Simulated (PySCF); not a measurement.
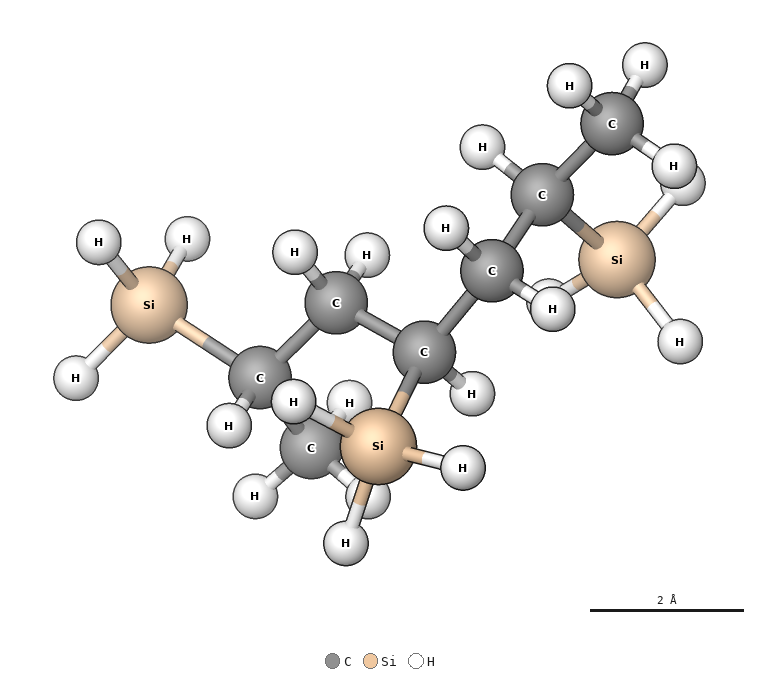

*The structure (ball-and-stick view, seen at a tilt).*

# NMR shielding calculation, with input and output: C7H22Si3

The run: NMR shielding calculation of C7H22Si3. Method and program: GIAO PBE0/6-31G* NMR shielding, non-relativistic, gas phase (PySCF 2.14.0).

The geometry comes from this level: GFN2-xTB. Figures and captions count atoms from 1; the log counts them from 0 in places.

Input file:
```
{"job": {"xc": "PBE0", "basis": "6-31G*", "kind": "nmr", "pop": false}, "charge": 0, "multiplicity": 1}
C     -2.042266     1.936484     0.353912
C     -2.223400     0.422513     0.431821
Si    -3.193068    -0.065528     2.002826
C     -0.880314    -0.309328     0.386771
C     -0.057765    -0.087753    -0.885809
Si    -1.046401    -0.467165    -2.476951
C      1.220653    -0.932778    -0.864538
C      2.182155    -0.650615     0.294924
C      3.438045    -1.505395     0.119249
Si     2.648630     1.194720     0.450185
H     -1.608952     2.236779    -0.598528
H     -2.999251     2.444523     0.459058
H     -1.385856     2.283134     1.150576
H     -2.808945     0.109342    -0.440870
H     -3.401202    -1.515106     2.013372
H     -2.434366     0.325137     3.193617
H     -4.486801     0.620033     2.004785
H     -0.293757     0.007347     1.254163
H     -1.061238    -1.383892     0.492614
H      0.252542     0.962626    -0.916247
H     -1.774770    -1.728815    -2.319165
H     -0.107375    -0.591521    -3.595130
H     -1.987567     0.608587    -2.797458
H      0.944810    -1.993507    -0.844089
H      1.765314    -0.763205    -1.798451
H      1.703851    -0.972371     1.226289
H      4.112665    -1.384009     0.964185
H      3.973057    -1.223936    -0.786363
H      3.178067    -2.561418     0.041478
H      3.812703     1.308367     1.332696
H      1.559479     1.979124     1.037567
H      2.986103     1.729231    -0.871474
```

The first line tells a small driver script what to run in PySCF; the rest is the geometry in Å.

Run as:
```bash
OMP_NUM_THREADS=1 python <driver script> task.json out
```

Output:
```
coarse grid: 26120 points
cycle   1  E = -1147.6998503262  dE =  4.714e-01  |g| = 5.012e-01  |ddm| = 4.602e+00
cycle   2  E = -1147.6705462387  dE =  2.930e-02  |g| = 5.989e-01  |ddm| = 1.171e+00
cycle   3  E = -1147.7697746923  dE = -9.923e-02  |g| = 4.882e-02  |ddm| = 6.953e-01
cycle   4  E = -1147.7702551944  dE = -4.805e-04  |g| = 2.753e-02  |ddm| = 8.467e-02
cycle   5  E = -1147.7704481433  dE = -1.929e-04  |g| = 4.093e-03  |ddm| = 2.980e-02
cycle   6  E = -1147.7704521683  dE = -4.025e-06  |g| = 1.166e-03  |ddm| = 5.059e-03
final grid: 232424 points
cycle   7  E = -1147.6618001517  dE = -5.460e-05  |g| = 1.058e-02  |ddm| = 3.725e-02
cycle   8  E = -1147.6617834719  dE =  1.668e-05  |g| = 1.319e-02  |ddm| = 2.446e-02
cycle   9  E = -1147.6618310327  dE = -4.756e-05  |g| = 7.119e-04  |ddm| = 1.402e-02
cycle  10  E = -1147.6618311575  dE = -1.249e-07  |g| = 2.268e-04  |ddm| = 1.044e-03
cycle  11  E = -1147.6618311702  dE = -1.265e-08  |g| = 4.474e-05  |ddm| = 2.285e-04
cycle  12  E = -1147.6618311706  dE = -4.438e-10  |g| = 1.834e-05  |ddm| = 6.310e-05
```

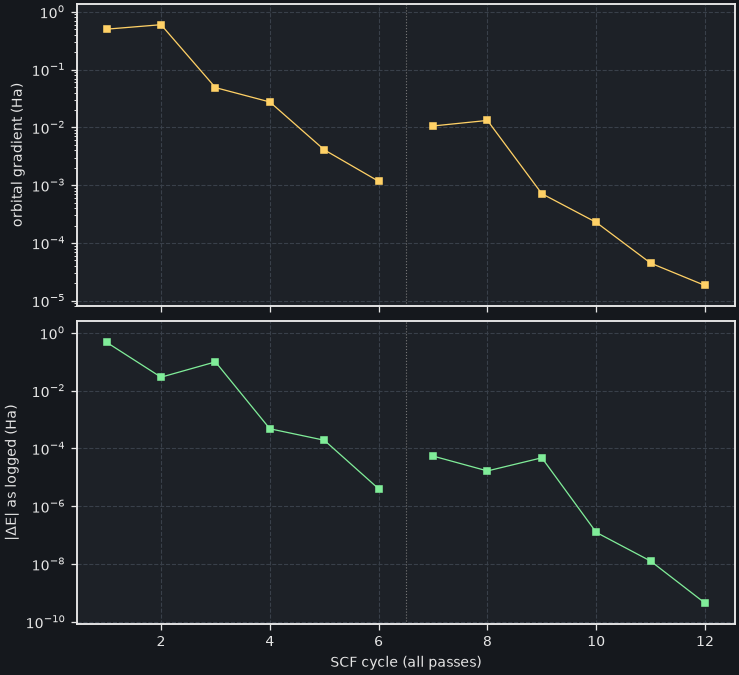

*Convergence of the self-consistent field: orbital gradient and size of the energy change against the SCF cycle. The dotted line marks the change from a coarse to the final integration grid.*

The first 6 cycles use a coarse grid, the final grid takes over at cycle 7, and the field converges after 12 cycles in all.

```
converged SCF energy = -1147.6618311706

GIAO shielding tensors (ppm)
atom      isotropic    diamagn.    paramagn.     s11        s22        s33       span
  0 C      179.746     249.810     -70.065    167.168    178.027    194.042     26.874
  1 C      178.123     244.161     -66.037    170.819    177.276    186.275     15.455
  2 Si     444.776     883.010    -438.234    410.932    421.147    502.250     91.318
  3 C      160.578     249.773     -89.195    146.575    160.024    175.136     28.561
  4 C      173.456     247.433     -73.978    161.027    175.232    184.109     23.082
  5 Si     447.495     884.624    -437.129    408.312    435.801    498.372     90.060
  6 C      155.376     245.636     -90.261    137.979    152.904    175.244     37.265
  7 C      179.171     246.019     -66.848    167.304    182.406    187.804     20.501
  8 C      175.254     245.914     -70.660    159.422    170.543    195.797     36.375
  9 Si     449.870     884.093    -434.223    416.984    435.260    497.366     80.381
 10 H       30.801      32.831      -2.030     25.855     31.227     35.320      9.465
 11 H       31.190      31.306      -0.116     26.008     29.113     38.449     12.441
 12 H       31.603      32.620      -1.017     28.148     29.827     36.835      8.687
 13 H       31.143      32.520      -1.377     26.620     31.207     35.604      8.985
 14 H       28.363      30.613      -2.250     24.522     26.817     33.749      9.226
 15 H       28.519      30.807      -2.288     25.133     27.271     33.153      8.020
 16 H       28.334      29.622      -1.288     24.593     26.114     34.295      9.702
 17 H       30.406      36.818      -6.412     24.174     32.488     34.557     10.383
 18 H       30.864      36.172      -5.308     25.472     32.703     34.416      8.944
 19 H       30.794      36.028      -5.234     26.980     31.978     33.423      6.443
 20 H       28.504      31.967      -3.462     25.202     26.698     33.614      8.412
 21 H       28.582      31.522      -2.941     24.695     27.104     33.947      9.252
 22 H       28.120      31.700      -3.579     23.824     27.299     33.237      9.413
 23 H       30.558      33.977      -3.419     25.733     31.887     34.054      8.321
 24 H       30.660      34.557      -3.897     24.980     32.379     34.620      9.640
 25 H       30.829      33.672      -2.843     25.366     32.054     35.067      9.701
 26 H       31.075      29.284       1.790     25.974     28.924     38.326     12.351
 27 H       31.404      29.662       1.742     27.679     29.386     37.146      9.466
 28 H       31.238      29.781       1.457     26.423     29.423     37.868     11.445
 29 H       28.534      30.926      -2.392     24.902     26.489     34.211      9.309
 30 H       28.157      33.161      -5.004     23.293     28.861     32.317      9.024
 31 H       28.587      31.840      -3.253     25.459     26.879     33.421      7.961
```

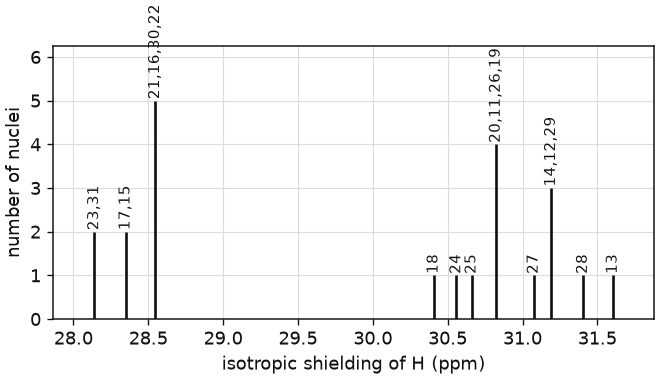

*Isotropic shieldings of the hydrogen nuclei in this fixed geometry, labelled by atom number; shielding grows to the right, so chemical shift grows to the left.*

The least shielded is H23 (28.1 ppm), the most shielded H13 (31.6 ppm).

Key numbers:

| quantity | value |
| --- | --- |
| outcome | converged |
| total energy | −1147.661831 hartree |
| HOMO | −7.87 eV |
| LUMO | 1.07 eV |
| dipole moment | 0.57 D |
| isotropic shielding, C | 155.4 to 179.7 ppm |
| isotropic shielding, Si | 444.8 to 449.9 ppm |
| isotropic shielding, H | 28.1 to 31.6 ppm |
| hardware | 1 CPU thread, shared host |
| wall time | 60 s |
| peak memory | 1.3 GiB |

Hardware: one thread of Arm Neoverse V2. The machine was shared with other jobs.
